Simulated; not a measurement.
# Offsets and T(E) for MgO/LiF

Is the second crystal in MgO/LiF a barrier for electrons, for holes, or both? The lead is MgO rock salt(001) and the layer set into it LiF rock salt(001), on a common net of side 2.878 Å (-4.2 % and +0.0 % against typed lattice constants near PBE's). Layer spacings come from each crystal relaxed along the normal on that net, and the joins take the mean spacing. The first steps treat the bulk crystals alone. LDA has lattice constants of its own, so the true strain differs.

Calculated with an electronic-structure code; LDA DFT, plane waves, PAW files, in the first sound run; inputs show where later runs differ.

The structure was built from a prototype and need not be the compound's stable phase.

## Step 1: Starting point

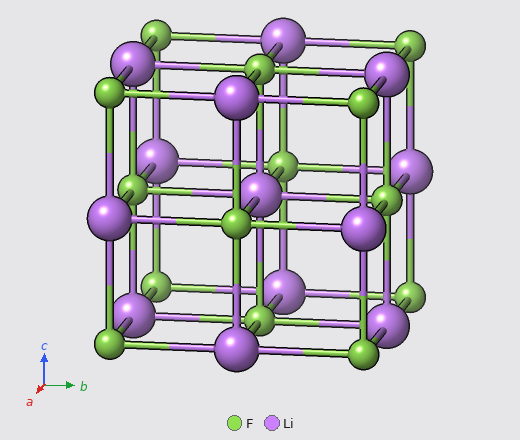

The starting structure, seen slightly off an axis (fluorine green, lithium purple). This picture shows the conventional cell, with its axes. Some periodic images of atoms are drawn too.

## Step 2: Relaxing along the normal, strain 0, crystal LiF rock salt(001)

The crystal is held to the common net and relaxed along the normal.

input.yaml

```yaml
crystal:
  lattice:
    - [2.878, 0.0, 0.0]
    - [0.0, 2.878, 0.0]
    - [0.0, 0.0, 4.0699253572]
  atoms:
    - { symbol: F, position: [0.0, 0.0, 0.0] }
    - { symbol: Li, position: [0.5, 0.5, 0.0] }
    - { symbol: F, position: [0.5, 0.5, 0.5] }
    - { symbol: Li, position: [0.0, 0.0, 0.5] }
kpoints:
  mp_grid: { grid: [8, 8, 6] }
scf:
  occupations: { method: fixed }
  max_iter: 120
hamiltonian:
  xc: lda
output: {}
relax:
  f_tol: 0.01
  max_steps: 40
  cell: { fix: [a, b, angles] }
```

On the command line:

```sh
dft run input.yaml --threads 4 --pin off --max-ram 10240MiB --backend cpu --events-out ev --progress --plain --runs-dir out
```

Numbers of over 12 decimals in the logs are rounded to 6 here.

Log:

```text
Engine: dft, aarch64-unknown-linux-gnu
Pseudopotentials: kind: paw
Pseudopotential: F, paw, valence charge 7, recommended cutoff 420 eV (normal), F.paw
Pseudopotential: Li, paw, valence charge 3, recommended cutoff 420 eV (normal), Li.paw
Functional definition: SPW92
  exchange = slater_x
  correlation = pw_c
Crystal: 4 atoms, lattice volume = 33.711 Å³
Basis set: ecut = 420 eV, 673 PW (Γ)
Bands: 14, of which v1, the nominal top of the filled ones, is band 10 counted from 1 (9 counted from 0)
Symmetry: 32 space group operations
Space group: I4/mmm (ITA 139), of the structure as read, at distance tolerance 3.2e-5 Å
k-points: 60 of 384
Non-local potential: F, projectors of the file, l = 0: 2, l = 1: 2, l = 2: 1
Non-local potential: Li, projectors of the file, l = 0: 3, l = 1: 2, l = 2: 1
PAW form: soft (Blöchl's): semilocal exchange-correlation on the pseudo side does not see the compensation charge
PAW frozen core: F, regenerated for the run's functional, and the local potential with it (the file was generated under x = pbe(κ = 0.804, μ = 0.219515), c = pbe(β = 0.066725))
PAW one-centre angular grid: F, 110 points (default); XC on 64 Gauss nodes
PAW one-centre angular grid: Li, 110 points (default); XC on 64 Gauss nodes
Initial density: superposition of atomic densities (neutral atoms: chi_scale 0, normalization atom), corrected by the library's trained network
Initial wavefunctions: pseudopotential atomic-orbital guess
Functional: x = slater, c = lda
SCF iter   1: F=—  HF=-1997.326132 eV  |F-HF|=—  |Δ(HF+E_count)|=         —  Δρ=2.12e-2  dr2=1.05e-1  ethr=1.77e-3  ⟨swp⟩=3.9  Hψ=3385  notcnv=0  defer=95
preconditioner: auto → none  [insulator: Δε(μ)=8.340 eV  Ē_g=19.173 eV  n_scr=6 (ndim 8)  ℏωp=25.6 eV  f_vac=0.000  ε∞_Penn≈2.8]
SCF iter   2: F=—  HF=-1997.292842 eV  |F-HF|=—  |Δ(HF+E_count)|=   3.33e-2  Δρ=1.07e-2  dr2=1.64e-2  ethr=5.23e-4  ⟨swp⟩=2.4  Hψ=1876  notcnv=0  defer=114
SCF iter   3: F=—  HF=-1997.286138 eV  |F-HF|=—  |Δ(HF+E_count)|=   6.70e-3  Δρ=2.00e-3  dr2=6.58e-4  ethr=8.20e-5  ⟨swp⟩=2.1  Hψ=1350  notcnv=0  defer=109
SCF iter   4: F=—  HF=-1997.285349 eV  |F-HF|=—  |Δ(HF+E_count)|=   7.89e-4  Δρ=2.77e-4  dr2=1.41e-5  ethr=3.29e-6  ⟨swp⟩=2.0  Hψ=1466  notcnv=0  defer=102
SCF iter   5: F=—  HF=-1997.285337 eV  |F-HF|=—  |Δ(HF+E_count)|=   1.16e-5  Δρ=1.11e-5  dr2=1.46e-8  ethr=7.05e-8  ⟨swp⟩=2.1  Hψ=997  notcnv=0
SCF iter   6: F=-1997.285337 eV  HF=-1997.285337 eV  |F-HF|=4.91e-11  |Δ(HF+E_count)|=   1.59e-8  Δρ=1.03e-6  dr2=9.58e-11  ethr=7.30e-11  ⟨swp⟩=1.3  Hψ=2523  notcnv=0
SCF 1 converged in 6 iterations: F = -1997.285337 eV  dr2 = 9.58e-11
  greatest PAW one-centre occupation: 1.000 electrons in one spin orbital (limit 2), on the Li atom at site 3 (counted from 0), in its partial waves of l = 0
relax step   1: F+E_penalty+E_count = -1997.28533742 eV  Δ(F+E_penalty+E_count) = +0.000e0 eV  max|allowed force component| = 4.072e-29 eV/Å  Δτ_max = 0.0000 Å  P = -8.142 GPa  Ω = 33.711 Å³  fix = [a, b, alpha, beta, gamma]  reactions: a -8.142, b -8.142 GPa  (6 SCF iters, dr2 threshold 1.00e-7 eV, accepted)
Crystal: 4 atoms, lattice volume = 33.266 Å³
Basis set: ecut = 420 eV, 657 PW (Γ)
Initial density: handed on by an earlier stage of this run
Initial wavefunctions: those handed on with the density
iter 1 solved again at ethr=1.04e-6 eV; its pass at ethr=3.10e-3 eV (dr2=2.09e-4 eV) is discarded
SCF iter   1: F=—  HF=-1997.308802 eV  |F-HF|=—  |Δ(HF+E_count)|=         —  Δρ=1.15e-3  dr2=2.25e-4  ethr=1.04e-6  ⟨swp⟩=2.0  Hψ=4808  notcnv=0  defer=58
automatic band count: iteration 1 solves 13 bands in place of 14: the levels show a gap, and the empty bands left out lie too high to hold charge; the band table lists the bands solved (type scf.n_extra_bands for more)
preconditioner: auto → none  [insulator: Δε(μ)=8.670 eV  Ē_g=18.672 eV  n_scr=6 (ndim 8)  ℏωp=25.8 eV  f_vac=0.000  ε∞_Penn≈2.9]
SCF iter   2: F=—  HF=-1997.308771 eV  |F-HF|=—  |Δ(HF+E_count)|=   3.16e-5  Δρ=4.87e-4  dr2=4.92e-5  ethr=1.04e-6  ⟨swp⟩=2.0  Hψ=1254  notcnv=0  defer=58
SCF iter   3: F=—  HF=-1997.308773 eV  |F-HF|=—  |Δ(HF+E_count)|=   2.48e-6  Δρ=3.44e-4  dr2=2.15e-5  ethr=2.46e-7  ⟨swp⟩=2.2  Hψ=1154  notcnv=0  defer=58
SCF iter   4: F=-1997.308767 eV  HF=-1997.308767 eV  |F-HF|=1.31e-8  |Δ(HF+E_count)|=   6.13e-6  Δρ=2.77e-5  dr2=7.09e-8  ethr=2.00e-9  ⟨swp⟩=2.9  Hψ=2892  notcnv=0
SCF 2 converged in 4 iterations: F = -1997.308767 eV  dr2 = 7.09e-8
relax step   2: F+E_penalty+E_count = -1997.30876702 eV  Δ(F+E_penalty+E_count) = -2.343e-2 eV  max|allowed force component| = 3.260e-30 eV/Å  Δτ_max = 0.0000 Å  P = -7.295 GPa  Ω = 33.266 Å³  energy of the carried Pulay correction = +2.735e-3 eV  fix = [a, b, alpha, beta, gamma]  reactions: a -7.580, b -7.580 GPa  (4 SCF iters, dr2 threshold 4.00e-7 eV, accepted)
Crystal: 4 atoms, lattice volume = 31.622 Å³
Basis set: ecut = 420 eV, 625 PW (Γ)
iter 1 solved again at ethr=1.99e-5 eV; its pass at ethr=3.10e-3 eV (dr2=3.98e-3 eV) is discarded
SCF iter   1: F=—  HF=-1997.354747 eV  |F-HF|=—  |Δ(HF+E_count)|=         —  Δρ=4.97e-3  dr2=4.04e-3  ethr=1.99e-5  ⟨swp⟩=2.0  Hψ=5057  notcnv=0  defer=52
automatic band count: iteration 1 solves 13 bands in place of 14: the levels show a gap, and the empty bands left out lie too high to hold charge; the band table lists the bands solved (type scf.n_extra_bands for more)
preconditioner: auto → none  [insulator: Δε(μ)=9.065 eV  Ē_g=19.158 eV  n_scr=6 (ndim 8)  ℏωp=26.4 eV  f_vac=0.000  ε∞_Penn≈2.9]
SCF iter   2: F=—  HF=-1997.353945 eV  |F-HF|=—  |Δ(HF+E_count)|=   8.02e-4  Δρ=2.02e-3  dr2=8.21e-4  ethr=1.99e-5  ⟨swp⟩=2.2  Hψ=1242  notcnv=0  defer=54
SCF iter   3: F=—  HF=-1997.353870 eV  |F-HF|=—  |Δ(HF+E_count)|=   7.43e-5  Δρ=1.23e-3  dr2=2.51e-4  ethr=4.11e-6  ⟨swp⟩=2.1  Hψ=1242  notcnv=0  defer=54
SCF iter   4: F=—  HF=-1997.353815 eV  |F-HF|=—  |Δ(HF+E_count)|=   5.56e-5  Δρ=1.05e-4  dr2=9.37e-7  ethr=1.25e-6  ⟨swp⟩=2.1  Hψ=1219  notcnv=0  defer=53
SCF iter   5: F=-1997.353815 eV  HF=-1997.353815 eV  |F-HF|=7.78e-10  |Δ(HF+E_count)|=   1.61e-7  Δρ=1.16e-5  dr2=1.25e-8  ethr=2.00e-9  ⟨swp⟩=4.0  Hψ=2679  notcnv=0
SCF 3 converged in 5 iterations: F = -1997.353815 eV  dr2 = 1.25e-8
relax step   3: F+E_penalty+E_count = -1997.35381482 eV  Δ(F+E_penalty+E_count) = -4.505e-2 eV  max|allowed force component| = 7.121e-30 eV/Å  Δτ_max = 0.0000 Å  P = -3.304 GPa  Ω = 31.622 Å³  energy of the carried Pulay correction = +1.315e-2 eV  fix = [a, b, alpha, beta, gamma]  reactions: a -5.283, b -5.283 GPa  (5 SCF iters, dr2 threshold 4.00e-7 eV, accepted)
[...]
relax step   4: F+E_penalty+E_count = -1997.35308187 eV  Δ(F+E_penalty+E_count) = +7.329e-4 eV  max|allowed force component| = 3.920e-30 eV/Å  Δτ_max = 0.0000 Å  P = -3.729 GPa  Ω = 31.768 Å³  energy of the carried Pulay correction = +1.221e-2 eV  fix = [a, b, alpha, beta, gamma]  reactions: a -5.504, b -5.504 GPa  (4 SCF iters, dr2 threshold 4.00e-7 eV, accepted)
[...]
relax step   5: F+E_penalty+E_count = -1997.35330453 eV  Δ(F+E_penalty+E_count) = -2.227e-4 eV  max|allowed force component| = 2.265e-30 eV/Å  Δτ_max = 0.0000 Å  P = -3.639 GPa  Ω = 31.736 Å³  energy of the carried Pulay correction = +1.241e-2 eV  fix = [a, b, alpha, beta, gamma]  reactions: a -5.456, b -5.456 GPa  (4 SCF iters, dr2 threshold 8.20e-8 eV, accepted)
[...]
relax step   6: F+E_penalty+E_count = -1997.34625171 eV  Δ(F+E_penalty+E_count) = +7.053e-3 eV  max|allowed force component| = 3.291e-30 eV/Å  Δτ_max = 0.0000 Å  P = -4.096 GPa  Ω = 31.736 Å³  fix = [a, b, alpha, beta, gamma]  reactions: a -5.771, b -5.771 GPa  stress off target by 7.45e-1 GPa on what of the cell is left free  SCF on the basis re-selected at this cell (its energy is not comparable with the rows above)  (5 SCF iters)
[...]
relax step   7: F+E_penalty+E_count = -1997.34735948 eV  Δ(F+E_penalty+E_count) = -1.108e-3 eV  max|allowed force component| = 3.991e-30 eV/Å  Δτ_max = 0.0000 Å  P = -3.708 GPa  Ω = 31.608 Å³  energy of the carried Pulay correction = +8.223e-4 eV  fix = [a, b, alpha, beta, gamma]  reactions: a -5.580, b -5.580 GPa  (4 SCF iters, dr2 threshold 4.00e-7 eV, accepted)
iter 1 solved again at ethr=3.16e-9 eV; its pass at ethr=3.10e-3 eV (dr2=6.32e-7 eV) is discarded
SCF iter   1: F=—  HF=-1997.346513 eV  |F-HF|=—  |Δ(HF+E_count)|=         —  Δρ=7.01e-5  dr2=2.22e-7  ethr=3.16e-9  ⟨swp⟩=2.9  Hψ=5676  notcnv=0  defer=98
preconditioner: auto → none  [insulator: Δε(μ)=9.069 eV  Ē_g=19.984 eV  n_scr=6 (ndim 8)  ℏωp=26.4 eV  f_vac=0.000  ε∞_Penn≈2.7]
SCF iter   2: F=—  HF=-1997.346513 eV  |F-HF|=—  |Δ(HF+E_count)|=   1.01e-8  Δρ=2.96e-5  dr2=6.44e-8  ethr=1.11e-9  ⟨swp⟩=2.0  Hψ=1294  notcnv=0  defer=98
SCF iter   3: F=—  HF=-1997.346513 eV  |F-HF|=—  |Δ(HF+E_count)|=   5.00e-9  Δρ=1.45e-5  dr2=9.43e-9  ethr=3.22e-10  ⟨swp⟩=2.1  Hψ=1116  notcnv=0  defer=98
SCF iter   4: F=-1997.346513 eV  HF=-1997.346513 eV  |F-HF|=2.50e-11  |Δ(HF+E_count)|=   1.65e-9  Δρ=7.87e-7  dr2=3.93e-11  ethr=1.00e-12  ⟨swp⟩=2.9  Hψ=3159  notcnv=0
SCF 8 converged in 4 iterations: F = -1997.346513 eV  dr2 = 3.93e-11
relax step   8: F+E_penalty+E_count = -1997.34651327 eV  Δ(F+E_penalty+E_count) = +8.462e-4 eV  max|allowed force component| = 6.459e-30 eV/Å  Δτ_max = 0.0000 Å  P = -3.739 GPa  Ω = 31.608 Å³  fix = [a, b, alpha, beta, gamma]  reactions: a -5.593, b -5.593 GPa  stress off target by 3.25e-2 GPa on what of the cell is left free  SCF on the basis re-selected at this cell (its energy is not comparable with the rows above)  (4 SCF iters)
basis re-selected at this cell: Δ(F+E_penalty+E_count) = +8.462e-4 eV, ΔP = -0.031 GPa vs the last step (what re-selecting the basis moved, of the pressure what is left beyond the Pulay correction that the steps carried, after the strain that the cell walked since its last selection, with what the two solves' SCF thresholds leave and, on support functions, any second-order correction that the steps lacked; it is no m [...]
SCF converged after 4 iterations
Free energy (F): -1997.346513 eV
Harris-Foulkes:  -1997.346513 eV  (|F-HF|=2.50e-11)
Internal energy: -1997.346513 eV  (E = F + TS)
E sigma→0 (E₀):  -1997.346513 eV
Fermi energy:    0.903401 eV
--- Per-component energies (eV) ---
  E_band       = -232.973028
  E_kinetic    = 458.144320
  E_local      = -1261.426815  (includes V_loc(G=0)·N_el)
  E_nonlocal   = 85.923244
  E_hartree    = 437.291444
  E_xc         = -179.461879
  E_vxc        = -232.560534  (∫ρ·V_xc dr)
  E_paw        = -412.591419  (= ΣΔE_a)
  E_vpaw       = -157.640332  (= ΣTr[D̂ρ^β])
  E_aug_tail   = 0.004218  (compensation charges beyond the density's cutoff)
  E_ewald      = -1125.456130
  E_core_change = 0.226503  (= ΣΔE_core)
  E_smearing   = -0.000000  (= −TS)
  E_closure    = -0.000000  (closes the sum)
  Σ components = -1997.346513   (vs F -1997.346513, Δ=0.00e0)
--- Forces (eV/Å), atoms counted from 1 ---
  atom   1  F     -0.00000000    -0.00000000    -0.00000000
  atom   2  Li    -0.00000000    -0.00000000     0.00000000
  atom   3  F     -0.00000000     0.00000000     0.00000000
  atom   4  Li     0.00000000    -0.00000000     0.00000000
  max |Σ_I F_I| component: 9.17e-30 eV/Å
--- Stress (GPa, compression-positive) ---
       -5.592616       0.000000      -0.000000
        0.000000      -5.592616       0.000000
       -0.000000       0.000000      -0.032480
  P = ⅓ Tr σ = -3.7392 GPa (-37.392 kbar)
--- Relaxed structure (6 steps of the walk, 6 accepted, 2 SCFs on fresh bases) ---
  F+E_penalty+E_count = -1997.34651327 eV   max|allowed force component| = 6.459e-30 eV/Å   (the final SCF, on the basis selected at the relaxed cell)
  cell:  # Å, volume = 31.6084 Å³
    - [2.878, 0, 0]
    - [0, 2.878, 0]
    - [0, 0, 3.816108]
  atoms:
    - { symbol: F, position: [0, 0, 0] }
    - { symbol: Li, position: [0.5, 0.5, 0] }
    - { symbol: F, position: [0.5, 0.5, 0.5] }
    - { symbol: Li, position: [0, 0, 0.5] }
```

The job ended after 2.8 s (4 threads of Arm Neoverse V1, shared host; peak memory 0.3 GiB; 9.2 s of CPU time).

Step by step:

```
step  energy less that of the first step (eV)  largest force component (eV/Å)  pressure (GPa)  volume (Å³)
   1                                   0.0000                          0.0000           -8.14        33.71
   2                                  -0.0234                          0.0000           -7.30        33.27
   3                                  -0.0685                          0.0000           -3.30        31.62
   4                                  -0.0677                          0.0000           -3.73        31.77
   5                                  -0.0680                          0.0000           -3.64        31.74
  6*                                  -0.0609                          0.0000           -4.10        31.74
   7                                  -0.0620                          0.0000           -3.71        31.61
  8*                                  -0.0612                          0.0000           -3.74        31.61
```

Relaxation steps marked * repeat the geometry before them on a plane-wave basis chosen anew for their cell, so energy and pressure can jump there.

The run keeps the 32 symmetry operations that it works with, so distortions that break them were not tested.

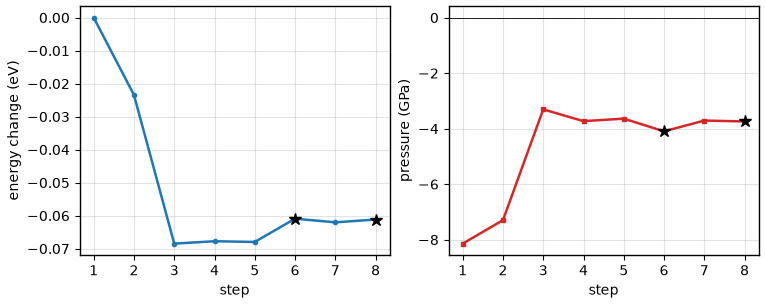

Energy and pressure along the relaxation. Stars mark steps on a basis chosen anew.

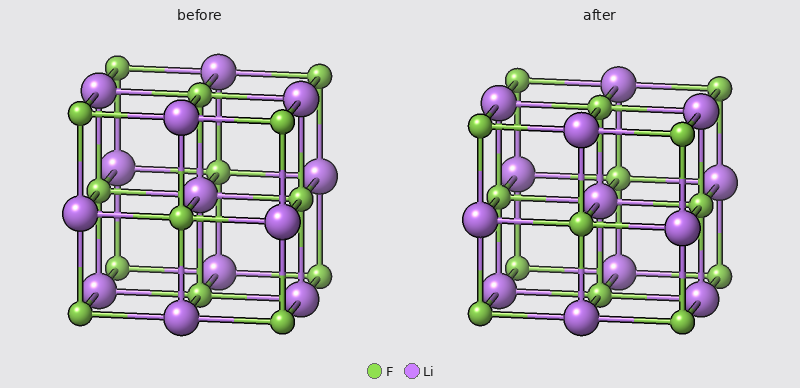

Before and after, at one scale.

```
     cell as run  before  after  change
           a (Å)   2.878  2.878  +0.0 %
           b (Å)   2.878  2.878  +0.0 %
           c (Å)   4.070  3.816  -6.2 %
volume (Å³/atom)    8.43   7.90  -6.2 %
```

The relaxed structure:

```xyz
4
Lattice="2.8780 0.0000 0.0000 0.0000 2.8780 0.0000 0.0000 0.0000 3.8161" Properties=species:S:1:pos:R:3 pbc="T T T"
F     0.0000    0.0000    0.0000
Li    1.4390    1.4390    0.0000
F     1.4390    1.4390    1.9081
Li    0.0000    0.0000    1.9081
```

This step gave:

* free energy: -1997.3465 eV
* Fermi energy: 0.9034 eV
* pressure: -3.739 GPa

The cell shrank by 6.2 % in volume.

## Step 3: Band edges, strain 0, crystal LiF rock salt(001)

The band edges of this cell are searched, off the mesh as well.

Changes to input.yaml since step 2:

```diff
@@ -4,3 +4,3 @@
     - [0.0, 2.878, 0.0]
-    - [0.0, 0.0, 4.0699253572]
+    - [0.0, 0.0, 3.8161078098]
   atoms:
@@ -12,2 +12,3 @@
   mp_grid: { grid: [8, 8, 6] }
+  band_path: { path: [VBM, CBM], npoints: 24 }
 scf:
@@ -17,6 +18,7 @@
   xc: lda
-output: {}
-relax:
-  f_tol: 0.01
-  max_steps: 40
-  cell: { fix: [a, b, angles] }
+output:
+  eigenvalues: true
+checkpoint:
+  write: LiF.run
+  compress: false
+  write_wavefunctions: false
```

Log:

```text
[...]
Crystal: 4 atoms, lattice volume = 31.608 Å³
Basis set: ecut = 420 eV, 625 PW (Γ)
Bands: 14, of which v1, the nominal top of the filled ones, is band 10 counted from 1 (9 counted from 0)
Symmetry: 32 space group operations
[...]
k-points: 60 of 384
[...]
SCF iter   1: F=—  HF=-1997.388518 eV  |F-HF|=—  |Δ(HF+E_count)|=         —  Δρ=2.22e-2  dr2=1.06e-1  ethr=1.77e-3  ⟨swp⟩=3.9  Hψ=3400  notcnv=0  defer=97
[...]
SCF iter   6: F=-1997.346513 eV  HF=-1997.346513 eV  |F-HF|=4.41e-11  |Δ(HF+E_count)|=   2.42e-8  Δρ=1.05e-6  dr2=8.82e-11  ethr=1.46e-10  ⟨swp⟩=2.4  Hψ=3401  notcnv=0
SCF 1 converged in 6 iterations: F = -1997.346513 eV  dr2 = 8.82e-11
[...]
NSCF: frozen V_eff on 40 k-points
[...]
SCF converged after 6 iterations
Free energy (F): -1997.346513 eV
[...]
Internal energy: -1997.346513 eV  (E = F + TS)
E sigma→0 (E₀):  -1997.346513 eV
Fermi energy:    0.903398 eV
[...]
--- Band table (eV; the first three rows and the last of 60) ---
  k-point 0: bands = [... 6 lower, -0.3704, 0.7133, 0.9034, 0.9034, 9.9730, 16.4247, 16.4882, 18.5342]
  k-point 1: bands = [... 6 lower, -0.2876, 0.5619, 0.8154, 0.8154, 10.2769, 15.6113, 16.7721, 19.0428]
  k-point 2: bands = [... 6 lower, -0.0600, 0.1042, 0.5774, 0.5774, 11.1541, 14.0803, 17.6227, 19.8972]
  k-point 59: bands = [... 6 lower, -1.2912, -1.2912, -0.0592, -0.0592, 15.4548, 15.4548, 15.4548, 15.4548]
```

Run time: 0.97 s. Hardware: 4 threads; peak memory 0.28 GiB.

This step gave:

```yaml
gap_on_the_k_mesh: 9.070 eV
gap_on_path: 9.070 eV, by band count; negative where bands overlap
edge_places_on_path: 0, 0 1/A along the path
```

Levels at VBM (eV): -3.26, -1.27, -1.27, -0.19, 0.00, 0.00.

The searched edges give 9.07 eV, as on the mesh.

(Continued in part 2 of 5.)

[Logs are printed without paths, hosts, clocks, repeated set-up lines and the standing remarks that a program may print on its own settings, such as how far it seeks lower states.]

[Hosts, paths, dates, database ids (printed as entryN), source tags and the programs' standing remarks are cut or masked in the printed files.]
